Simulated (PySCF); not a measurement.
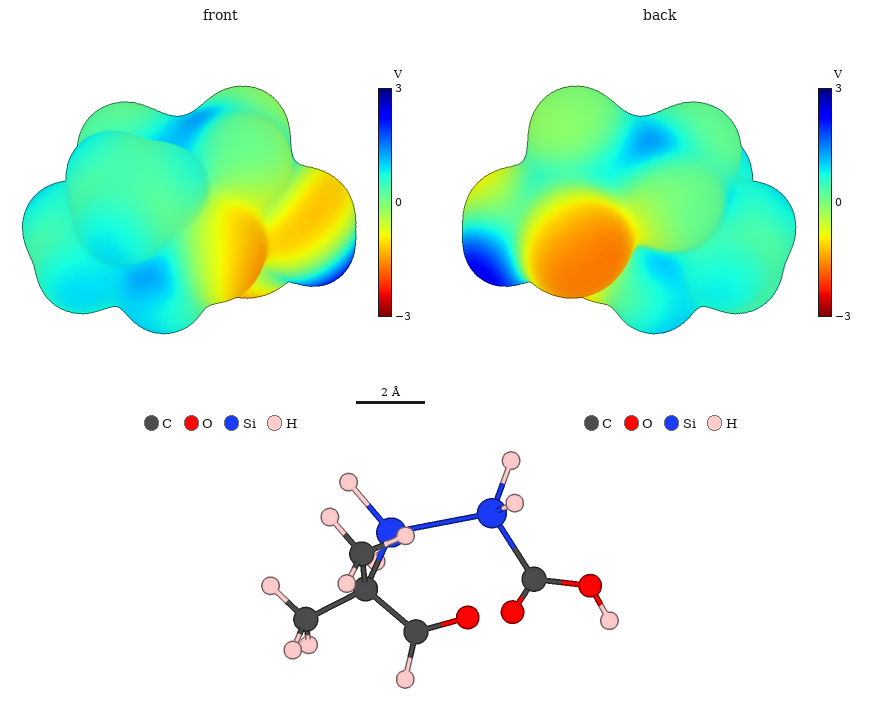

Figure 1: C5H12O3Si2. The molecular electrostatic potential painted on the density surface at 0.002 e/bohr³, seen from the front and from behind; red is negative and blue positive. The bare structure is drawn below in the same view.

Geometry: GFN2-xTB.

All numbers below come from PBE0/pcSseg-1, SCF density, gas phase, non-relativistic in PySCF 2.14.0.

Input

```
{"job": {"kind": "nmr", "xc": "PBE0", "basis": "pcSseg-1"}, "charge": 0, "multiplicity": 1}
C     -2.547345    -0.155490    -0.577305
C     -1.247963     0.065079     0.181915
C     -1.504253     0.814685     1.493235
C     -0.534395    -1.194117     0.458714
O      0.527738    -1.255488     1.044103
Si     0.072725     1.091084    -0.832456
Si     2.081726     0.786887     0.284321
C      2.742404    -0.890691    -0.354326
O      2.354985    -1.425322    -1.367042
O      3.686332    -1.424731     0.416828
H     -2.369135    -0.701672    -1.500772
H     -3.260639    -0.719260     0.024506
H     -3.000045     0.800293    -0.830529
H     -2.250363     0.286368     2.087309
H     -1.875546     1.817380     1.294601
H     -0.591858     0.888069     2.079844
H     -0.993755    -2.117276     0.061455
H     -0.020389     0.599480    -2.213183
H     -0.494828     2.450153    -0.859166
H      3.062468     1.770978    -0.221820
H      2.184401     0.826456     1.740705
H      3.967324    -2.293481     0.077916
```

Run with:

```sh
OMP_NUM_THREADS=1 python probes_run.py task.json out
```

Q: Describe the electrostatic potential map.

A: The most negative region (about −1.7 V, or −39 kcal/mol for a unit charge) lies over O9, the most positive (about +2.3 V, or +53 kcal/mol for a unit charge) over H22. O9 is a likely acceptor of a hydrogen bond.

The PBE0/pcSseg-1 NMR shielding run behind this (22 atoms in its input) took 3.2 min (wall time) on one thread of Intel Xeon at 2.5 GHz, with a peak memory of 1.1 GiB. The host was shared, so the time is rough.
